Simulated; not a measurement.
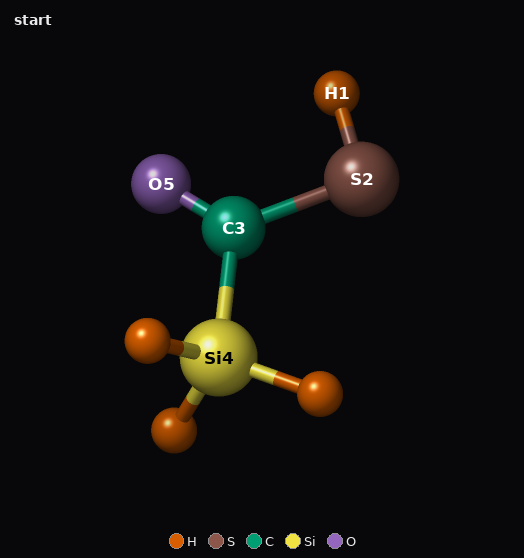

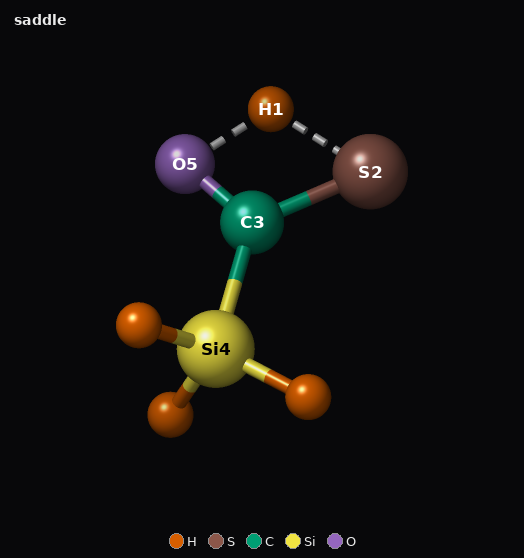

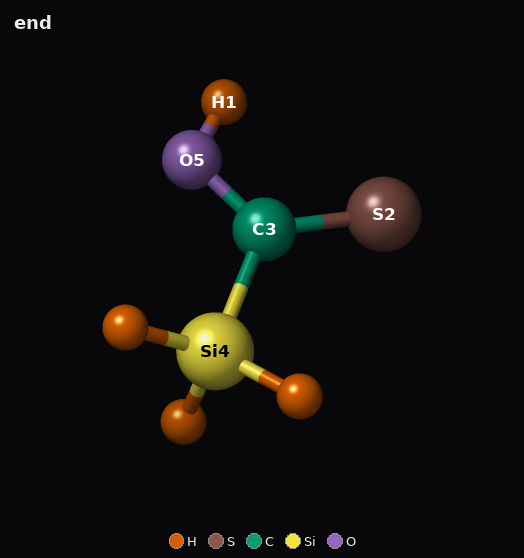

A saddle point and the two end points reached downhill from it. Broken sticks mark bonds that form or break. The species is neutral and a spin singlet. Geometries: PBE0-D4/def2-TZVP; all other levels are single points on them, and energies count from the start as drawn. Program: an electronic-structure code. In CBS estimates cores are frozen, and CCSD(T) − MP2 is taken in the smaller basis.

### Which bonds form and which break from start to end?

Formed: H1–O5; broken: H1–S2. At the saddle point H1···O5 is 1.36 Å, H1···S2 is 1.64 Å.

Give the electronic barrier and the reaction energy from start to end in kcal/mol (no zero-point energy) with CCSD(T)/CBS (MP2 limit from def2-TZVPP and def2-QZVPP plus CCSD(T) − MP2); BLYP-D4/def2-TZVPP; B97M-V/def2-TZVPP; B3LYP-D4/def2-TZVPP; PBE-QIDH (frozen core)/def2-TZVPP.

```
                                                                    level  barrier  reaction energy
CCSD(T)/CBS (MP2 limit from def2-TZVPP and def2-QZVPP plus CCSD(T) − MP2)     29.6             −0.3
                                                       BLYP-D4/def2-TZVPP     28.9             +2.9
                                                        B97M-V/def2-TZVPP     31.2             +1.6
                                                      B3LYP-D4/def2-TZVPP     31.2             +1.7
                                        PBE-QIDH (frozen core)/def2-TZVPP     29.7             −0.2
```

Cost: 12 of the runs behind this (inputs of 8 atoms) took 1.4 to 6.5 s of wall time each (median 2.5 s), on 4 threads of Arm Neoverse V1. Of these: BLYP-D4/def2-TZVPP (3 runs), 1.4 s each; B3LYP-D4/def2-TZVPP (3 runs), 1.6 to 1.8 s each; B97M-V/def2-TZVPP (3 runs), 5 to 6.5 s each. Launch command: `dft run in.yaml --threads 4 --pin off --events-out ev --progress --plain --max-ram 9574MiB`. Each time covers all that its run computed. The hosts were shared, and the program was a development build.
